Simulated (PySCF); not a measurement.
## Electronic structure of C5H7AlO2 (SMILES C=CC1=[O+][AlH2-][O]C=C1) in real space

The calculation's input:

```
{"job": {"kind": "uv", "xc": "wB97X-D", "basis": "def2-SVPD", "nstates": 8, "ntriplets": 3}, "charge": 0, "multiplicity": 1}
C     -2.451943    -1.216267    -0.182009
C     -1.886949    -0.012211    -0.165225
C     -0.437425     0.165936    -0.044117
O      0.309960    -0.865378     0.047365
Al     2.096094    -1.075113     0.208353
O      2.317992     0.732139     0.180274
C      1.457965     1.659600     0.081910
C      0.093773     1.465579    -0.031732
H     -3.516133    -1.348844    -0.270893
H     -1.845877    -2.104764    -0.105502
H     -2.476312     0.889996    -0.240608
H      2.408354    -1.606527     1.621775
H      2.645473    -1.678273    -1.100032
H      1.843840     2.687704     0.089158
H     -0.563225     2.314412    -0.110628
```

Command:

```sh
OMP_NUM_THREADS=1 python probes_run.py task.json out
```

Geometry: GFN2-xTB.

Computed with wB97X-D/def2-SVPD, SCF density, gas phase in PySCF 2.14.0.

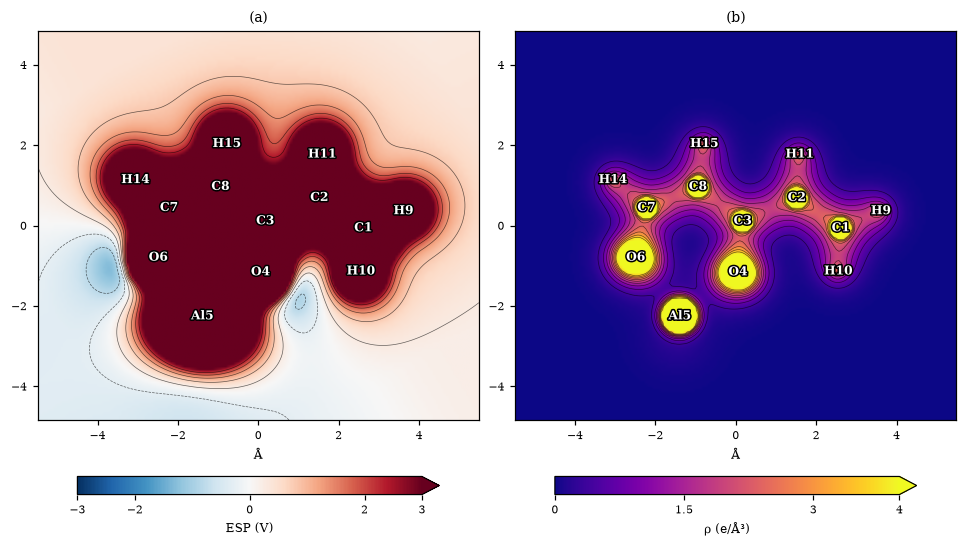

Figure 1. (a) molecular electrostatic potential; (b) total electron density on the plane of atoms C2, C3 and C8.

Q: Interpret the plot.

A: Atoms in the plane: C, O, Al and H. C–O (1.27 Å): ρ at the midpoint is about 2.9 e/Å³. C–C (1.33 Å): the density is about 2.3 e/Å³ at the midpoint. Al–O (1.81 Å): the density is about 0.64 e/Å³ at the midpoint. C–H (1.08 Å): ρ at the midpoint is about 2 e/Å³. C–C (1.38 Å): ρ at the midpoint is about 2.1 e/Å³. In this plane, outside the dense part of the molecule, the potential is most negative (−1.3 V) near O6.

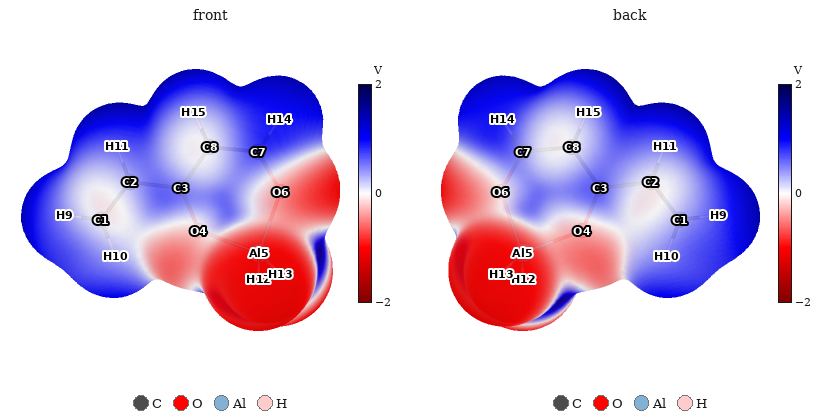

Figure 2. The molecular electrostatic potential painted on the density surface at 0.002 e/bohr³, seen from the front and from behind; the colour scale runs from red (negative) to blue (positive).

Q: Where is the surface potential most negative and most positive?

A: The most negative region (about −1.2 V) lies over H12 and H13, the most positive (about +1.5 V) over Al5, H11 and H15.

Timing: the TDDFT wB97X-D/def2-SVPD run behind this (15 atoms in its input) took 2.2 min of wall time on one thread of Intel Xeon at 2.5 GHz, with a peak memory of 0.95 GiB. The host was shared with other jobs, which can slow a run.
